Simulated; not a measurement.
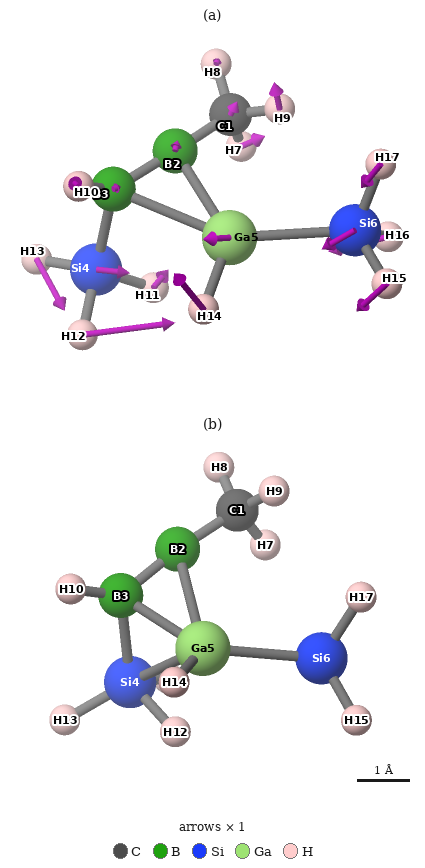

The structure of CH₁₁B₂GaSi₂ before (top) and after (bottom) a relaxation, at one scale. The purple arrows give the displacements, at their true length.

A ball-and-stick model, seen at a tilt.

The start comes from GFN2-xTB.

Level of theory: RKS PBE0-D4/def2-TZVP.

The input:
```yaml
crystal:
  periodic: [false, false, false]
  atoms:
    - {symbol: C, position_ang: [0.585070, 0.041810, 2.052920]}
    - {symbol: B, position_ang: [1.212800, 0.241040, 0.640400]}
    - {symbol: B, position_ang: [1.938380, 0.103030, -0.681740]}
    - {symbol: Si, position_ang: [1.529330, -1.701900, -1.426050]}
    - {symbol: Ga, position_ang: [-0.515270, 0.697180, -0.795080]}
    - {symbol: Si, position_ang: [-2.623300, 1.390180, 0.246930]}
    - {symbol: H, position_ang: [0.126750, -0.952250, 2.095590]}
    - {symbol: H, position_ang: [1.290270, 0.095960, 2.882010]}
    - {symbol: H, position_ang: [-0.220150, 0.760950, 2.256970]}
    - {symbol: H, position_ang: [2.554780, 0.812310, -1.390090]}
    - {symbol: H, position_ang: [0.383750, -2.424430, -0.782890]}
    - {symbol: H, position_ang: [1.177410, -1.717960, -2.862900]}
    - {symbol: H, position_ang: [2.658680, -2.644960, -1.291580]}
    - {symbol: H, position_ang: [-0.710640, 0.639710, -2.460100]}
    - {symbol: H, position_ang: [-3.659640, 1.792190, -0.725360]}
    - {symbol: H, position_ang: [-3.244580, 0.325000, 1.070800]}
    - {symbol: H, position_ang: [-2.483660, 2.542140, 1.170170]}
basis:
  gaussian: {orbitals: def2-TZVP}
hamiltonian: {xc: pbe0, dispersion: d4}
relax: {f_tol: 0.005, max_steps: 150}
```

Run as
```bash
dft run in.yaml --threads 2 --pin off --events-out ev --progress --plain --max-ram 22528MiB --backend cuda --devices 0, --max-vram 18GiB
```

Question: Summarise the run.

Answer: Over 43 accepted moves (46 points after the start) the energy falls by 14.3 kcal/mol. The largest force component goes from 1.4 to 0.0042 eV/Å. The line search rejected the trial steps at points 17, 24, 26 of the run, counted from 0. H12 moves most after the best rigid fit: 1.83 Å. Largest moves by element: H 1.83 Å, Si 0.84 Å, Ga 0.66 Å, C 0.32 Å, B 0.23 Å. Among the contacts that change: Ga5–H12 3.602 → 2.181 Å, Si4–Ga5 3.215 → 2.678 Å, B3–Ga5 2.527 → 2.197 Å, B2–Ga5 2.292 → 2.571 Å. Bond angles that change, for instance: B3–Ga5–Si6 151.9° → 126.6°, B2–Ga5–Si6 116.0° → 93.9°, B2–B3–Ga5 63.4° → 85.4°. Among other motions, groups turn about Ga5–Si6 by about 30°.

Run time: the PBE0-D4/def2-TZVP relaxation behind this (17 atoms in its input) took 96 s on one NVIDIA H100 GPU, with 2 threads of AMD EPYC 7R13. The host and GPU were shared, and the program was a development build.
